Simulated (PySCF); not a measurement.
## Electronic structure of C6H13NO2Si in real space

The calculation's input:

```
{"job": {"kind": "nmr", "xc": "PBE0", "basis": "pcSseg-1"}, "charge": 0, "multiplicity": 1}
C      4.688408     0.511630    -0.599493
C      3.921522    -0.542198    -0.812223
O      2.593311    -0.604243    -0.655837
Si     1.521361     0.545825    -0.176140
C     -0.085821    -0.464300    -0.266524
C     -1.094268     0.518879     0.219772
O     -0.733416     1.666493     0.457707
N     -2.373118     0.124189     0.383138
C     -2.814735    -1.230388     0.153238
C     -3.349750     1.047062     0.916049
H      4.272429     1.444164    -0.265884
H      5.749419     0.461201    -0.754037
H      4.332833    -1.488134    -1.149240
H      1.531869     1.652713    -1.126928
H      1.825883     0.957422     1.191023
H     -0.321741    -0.777623    -1.282986
H     -0.077858    -1.359935     0.352486
H     -2.383244    -1.628555    -0.764392
H     -3.898984    -1.234138     0.055293
H     -2.538662    -1.888415     0.983758
H     -4.154802     1.208061     0.195587
H     -3.771662     0.662194     1.847073
H     -2.843727     1.990958     1.108638
```

Command:

```sh
OMP_NUM_THREADS=1 python probes_run.py task.json out
```

Geometry: GFN2-xTB.

These are results of PySCF, PBE0/pcSseg-1, SCF density, gas phase, non-relativistic, not measurements.

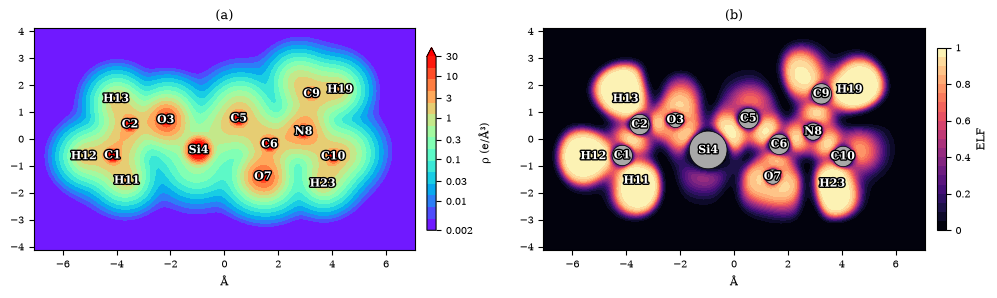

Figure 1. (a) total electron density; (b) electron localisation function on the plane of atoms Si4, C5 and C6. Grey discs cover the atomic cores in the ELF map.

> What does the map show?

The plane passes through C, O, Si, N and H nuclei.
C–O (1.23 Å): ρ at the midpoint is about 3.2 e/Å³; the ELF peaks at about 0.85 between the atoms: a short, multiple covalent bond.
C–C (1.32 Å): ρ is about 2.4 e/Å³ halfway; the ELF peaks at about 0.95 between the atoms; a multiple bond.
C–N (1.35 Å): the density is about 2.4 e/Å³ at the midpoint; the ELF peaks at about 0.90 between the atoms; localised, covalent bonding.
Si–O (1.64 Å): ρ is about 1.1 e/Å³ halfway; the ELF peaks at about 0.85 between the atoms: a shared but strongly polarised pair.
C–Si (1.90 Å): the density is about 0.94 e/Å³ at the midpoint; the ELF peaks at about 1 between the atoms, as expected for a covalent bond.
The ELF also peaks beside O7 and O3, away from the bonds: lone-pair regions.

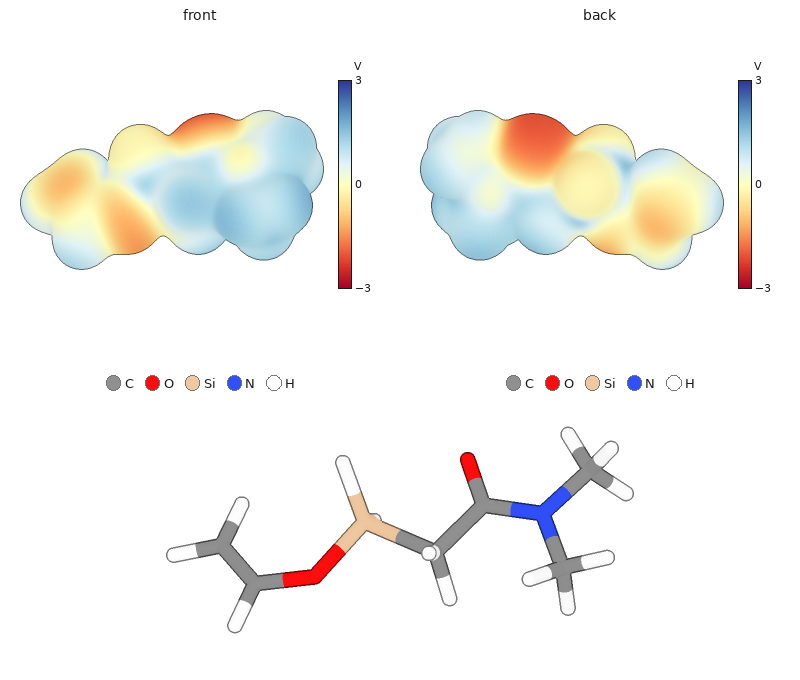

Figure 2. The electrostatic potential painted on the density surface at 0.004 e/bohr³, seen from the front and from behind; red is negative and blue positive. The bare structure is drawn below in the same view.

> Describe the electrostatic potential map.

The most negative region (about −2.0 V) lies over O7, the most positive (about +1.6 V) over H18 and H19. O7 is a likely acceptor of a hydrogen bond.

> How polar is the molecule by this calculation?

Its dipole moment is 4.33 D.

The PBE0/pcSseg-1 NMR shielding run behind this (23 atoms in its input) took 2.1 min on one thread of Arm Neoverse N1, with a peak memory of 1.1 GiB. The host was shared with other jobs.
